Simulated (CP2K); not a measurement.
# Methyl formate: bond lengths and angles

Methyl formate (C₂H₄O₂), its geometry optimised with PBE in CP2K. Hydrogen atoms carry no label.

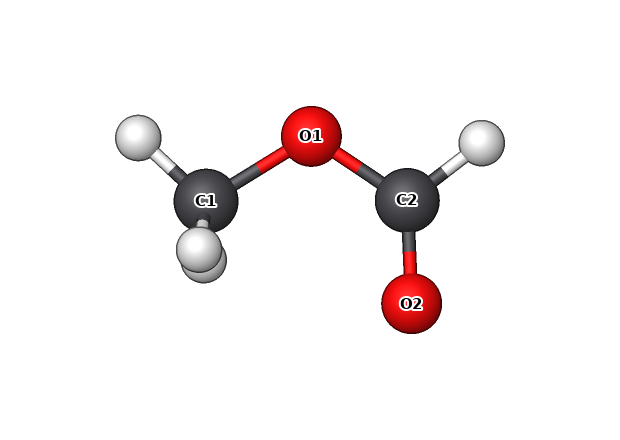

All atoms other than hydrogen lie in one plane, to within 0.01 Å. Among the bonds without hydrogen the shortest is a C–O bond with 1.216 Å, the longest a C–O bond with 1.456 Å.

| bond | length (Å) |
| --- | --- |
| C1–O1 | 1.456 |
| O1–C2 | 1.359 |
| C2–O2 | 1.216 |

| angle | degrees |
| --- | --- |
| C1–O1–C2 | 114.5 |
| O1–C2–O2 | 126.3 |

Cost of the run (CP2K, relaxation, PBE, C2H4O2, 8 atoms, basis TZV2P-MOLOPT): 2.9 min of wall time on 2 threads of Arm Neoverse V2, shared host.
